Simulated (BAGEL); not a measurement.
# CH4AsN (SMILES C1N[AsH]1): HF/3-21G (density fitting with qzvpp-jkfit)

What is the vertical singlet–triplet gap of CH4AsN at HF/3-21G (density fitting with qzvpp-jkfit)? 

The calculation is run with BAGEL 1.2.2.

7 further runs of the same task are left out: 4 that didn't finish, 3 set aside as unsound or not needed. Runs told in other sessions of the task aren't counted.

### 1 The molecule

The species is CH4AsN (7 atoms), meant as a singlet with charge 0. SMILES: `C1N[AsH]1`. The coordinates come from a PBE0-D4/def2-TZVP relaxation.

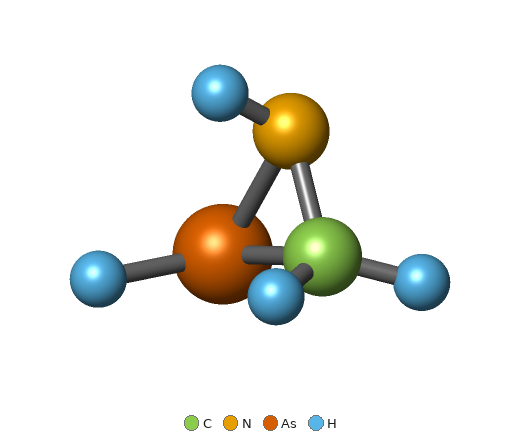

Viewed from a chosen angle; carbon green, nitrogen amber, arsenic orange, hydrogen blue.

### 2 The energy at HF/3-21G (density fitting with qzvpp-jkfit)

Input file job.json:

```json
{ "bagel": [

{
  "title": "molecule",
  "basis": "3-21g",
  "df_basis": "qzvpp-jkfit",
  "angstrom": true,
  "geometry": [
    { "atom": "C", "xyz": [      -0.558800,      -0.027500,      -0.489100 ] },
    { "atom": "N", "xyz": [      -0.466700,       0.191100,       0.920000 ] },
    { "atom": "As", "xyz": [       0.756200,      -1.194700,       0.387100 ] },
    { "atom": "H", "xyz": [      -1.470300,      -0.517900,      -0.815700 ] },
    { "atom": "H", "xyz": [      -0.165800,       0.714400,      -1.178700 ] },
    { "atom": "H", "xyz": [       0.045600,       1.040100,       1.133900 ] },
    { "atom": "H", "xyz": [       1.920900,      -0.273600,      -0.003100 ] }
  ]
},

{ "title": "hf" },

{ "title": "print", "file": "orbitals.molden", "orbitals": true }

]}
```

Launch:

```
$ BAGEL_NUM_THREADS=1 BAGEL job.json > job.out
```

Output:

```text
* using 1 threads per process

  ===============================================================
  ===============================================================

  *** Geometry ***

  { "atom" : "C", "xyz" : [     -1.055979,     -0.051967,     -0.924265 ] },
  { "atom" : "N", "xyz" : [     -0.881935,      0.361127,      1.738548 ] },
  { "atom" : "As", "xyz" : [      1.429011,     -2.257656,      0.731513 ] },
  { "atom" : "H", "xyz" : [     -2.778464,     -0.978689,     -1.541450 ] },
  { "atom" : "H", "xyz" : [     -0.313317,      1.350020,     -2.227420 ] },
  { "atom" : "H", "xyz" : [      0.086172,      1.965504,      2.142760 ] },
  { "atom" : "H", "xyz" : [      3.629975,     -0.517029,     -0.005858 ] },

  Number of auxiliary basis functions:      490

  Since a DF basis is specified, we compute 2- and 3-index integrals:
    o Being stored without compression. Storage requirement is 0.009 GB

  Number of basis functions:       48
  Number of electrons      :       50

    * METHOD: MOLECULE                             0.13

  *** RHF ***

  === Nuclear Repulsion ===
   182.6318846908

      * DIIS with orbital gradients will be used.

  === RHF iteration (3-21g) ===
      0      -2317.39005287          0.02018737           0.03
      1      -2317.44755301          0.01316217           0.02
      2      -2317.47956058          0.00149885           0.02
      3      -2317.48041186          0.00026544           0.02
      4      -2317.48046308          0.00011442           0.02
      5      -2317.48047034          0.00003938           0.02
      6      -2317.48047144          0.00001340           0.02
      7      -2317.48047160          0.00000481           0.02
      8      -2317.48047161          0.00000173           0.02
      9      -2317.48047162          0.00000065           0.02
     10      -2317.48047162          0.00000019           0.02
     11      -2317.48047162          0.00000005           0.02
     12      -2317.48047162          0.00000002           0.02
     13      -2317.48047162          0.00000001           0.02
    * SCF iteration converged.

    * Permanent dipole moment:
           (   -0.479764,    -0.427381,     0.613369) a.u.

    * METHOD: HF                                   0.41

    * METHOD: PRINT                                0.00

  ===============================================================
```

Run time: 0.7 s. Hardware: 1 thread of Intel Xeon 6975P-C (Granite Rapids), shared host; peak memory 0.084 GiB.

### 3 The triplet at the same level

Input file input.json:

```json
{ "bagel": [

{
  "title": "molecule",
  "basis": "3-21g",
  "df_basis": "qzvpp-jkfit",
  "angstrom": true,
  "geometry": [
    { "atom": "C", "xyz": [      -0.558800,      -0.027500,      -0.489100 ] },
    { "atom": "N", "xyz": [      -0.466700,       0.191100,       0.920000 ] },
    { "atom": "As", "xyz": [       0.756200,      -1.194700,       0.387100 ] },
    { "atom": "H", "xyz": [      -1.470300,      -0.517900,      -0.815700 ] },
    { "atom": "H", "xyz": [      -0.165800,       0.714400,      -1.178700 ] },
    { "atom": "H", "xyz": [       0.045600,       1.040100,       1.133900 ] },
    { "atom": "H", "xyz": [       1.920900,      -0.273600,      -0.003100 ] }
  ]
},

{ "title": "uhf", "nopen": 2 },

{ "title": "print", "file": "orbitals.molden", "orbitals": true }

]}
```

Launch:

```
$ BAGEL_NUM_THREADS=1 BAGEL input.json > input.out
```

Output:

```text
* using 1 threads per process

  ===============================================================
  ===============================================================

  *** Geometry ***

  { "atom" : "C", "xyz" : [     -1.055979,     -0.051967,     -0.924265 ] },
  { "atom" : "N", "xyz" : [     -0.881935,      0.361127,      1.738548 ] },
  { "atom" : "As", "xyz" : [      1.429011,     -2.257656,      0.731513 ] },
  { "atom" : "H", "xyz" : [     -2.778464,     -0.978689,     -1.541450 ] },
  { "atom" : "H", "xyz" : [     -0.313317,      1.350020,     -2.227420 ] },
  { "atom" : "H", "xyz" : [      0.086172,      1.965504,      2.142760 ] },
  { "atom" : "H", "xyz" : [      3.629975,     -0.517029,     -0.005858 ] },

  Number of auxiliary basis functions:      490

  Since a DF basis is specified, we compute 2- and 3-index integrals:
    o Being stored without compression. Storage requirement is 0.009 GB

  Number of basis functions:       48
  Number of electrons      :       50

    * METHOD: MOLECULE                             0.12

  *** Open-shell HF ***

  === Nuclear Repulsion ===
   182.6318846908

      * DIIS with orbital gradients will be used.

  === UHF iteration (3-21g) ===
      0      -2317.22352681          0.03940530           0.05
      1      -2317.29626347          0.02801258           0.05
      2      -2317.32298939          0.01951199           0.05
      3      -2317.34327702          0.00272591           0.05
      4      -2317.34740686          0.00215332           0.05
      5      -2317.35082327          0.00172926           0.05
      6      -2317.35421828          0.00105824           0.05
      7      -2317.35543786          0.00079792           0.04
      8      -2317.35602045          0.00053677           0.04
      9      -2317.35639863          0.00039095           0.05
[... 20 lines of this table left out ...]
     30      -2317.35678760          0.00000004           0.05
     31      -2317.35678760          0.00000002           0.04
     32      -2317.35678760          0.00000001           0.05
     33      -2317.35678760          0.00000001           0.05
    * SCF iteration converged.

    * S^2 (UHF) is 2.0267

    * Permanent dipole moment:
           (    0.097377,    -0.961011,     0.226135) a.u.

    * METHOD: UHF                                  1.65

    * METHOD: PRINT                                0.00

  ===============================================================
```

Run time: 1.9 s. Hardware: 1 thread of Intel Xeon 6975P-C (Granite Rapids), shared host; peak memory 0.084 GiB.

### 4 What came out

At HF/3-21G (density fitting with qzvpp-jkfit):

| quantity | value |
| --- | --- |
| singlet: total energy | -2317.48047 Eh |
| singlet: dipole moment | 2.26 D |
| singlet: HOMO energy | -9.29 eV |
| singlet: LUMO energy | 3.32 eV |
| singlet: HOMO–LUMO gap | 12.62 eV |
| triplet: total energy | -2317.35679 Eh |
| triplet: dipole moment | 2.52 D |
| triplet: ⟨S²⟩ | 2.027 |
| vertical energy of the triplet above the singlet | 3.366 eV |

What this shows: At this shape the triplet lies 3.37 eV (78 kcal/mol) above the singlet.
